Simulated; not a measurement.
# Layer-resolved density of states of F/Ag(111)

The density of states of F/Ag(111), projected onto the atoms of each layer (PBE, 6 × 6 k-points in the plane). Symbols along the top name the layers, the dashed line is the Fermi level. The brightest or darkest 1 % of values share one colour.

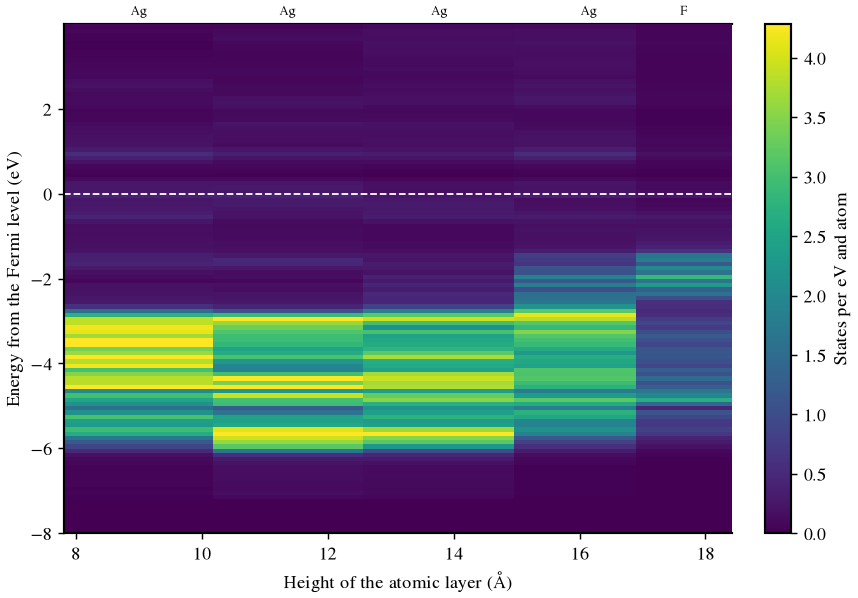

Within 1 eV of the Fermi level the Ag layer at 9.0 Å has the most states, 0.24 per eV and atom, and the F layer at 17.7 Å the fewest, 0.13. There is one F atom to 14.5 Å² of surface. F sits on the upper face alone, in fcc hollows; whether it would rather sit elsewhere isn't told here. The lower face is bare.

Values given without a source come from calculations.

Cost of the run (relaxation of atoms and DOS, PBE, Ag8F, 18 atoms, k-mesh 6×6×1, cutoff 420 eV): 4.9 min of wall time on 4 threads of Arm Neoverse V1, shared host.
